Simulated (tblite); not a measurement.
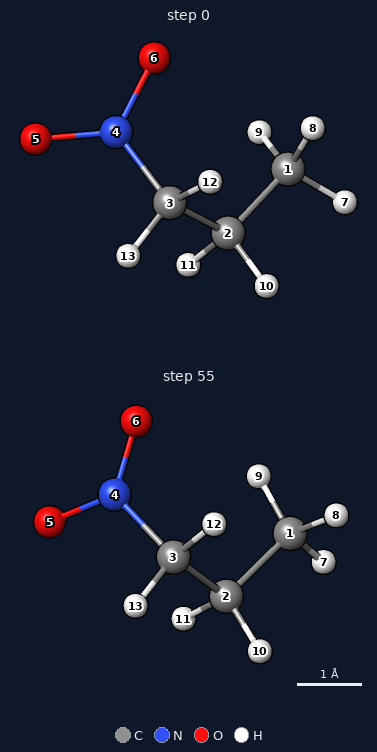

The structure of C3H7NO2 before (top) and after (bottom) a relaxation, at one scale.

A ball-and-stick model, seen from a free direction.

Level of theory: GFN2-xTB geometry optimisation, gas phase in tblite. 

What changed between the two?

Answer. O5 moves most after the best rigid fit: 0.77 Å. Largest moves by element: O 0.77 Å, H 0.57 Å, C 0.15 Å, N 0.14 Å. Near-neighbour distances that change, for instance: N4–O6 1.380 → 1.207 Å, N4–O5 1.274 → 1.207 Å, C1–H7 1.129 → 1.087 Å, C1–C2 1.486 → 1.523 Å. Bond angles that change, for instance: C2–C3–N4 115.3° → 108.6°, H8–C1–H9 112.8° → 108.2°, O5–N4–O6 121.0° → 125.4°. Among other motions, groups turn about C3–N4 by about 35°, C1–C2 by about 25°. After 55 geometry steps the energy has fallen by 1.145 eV.
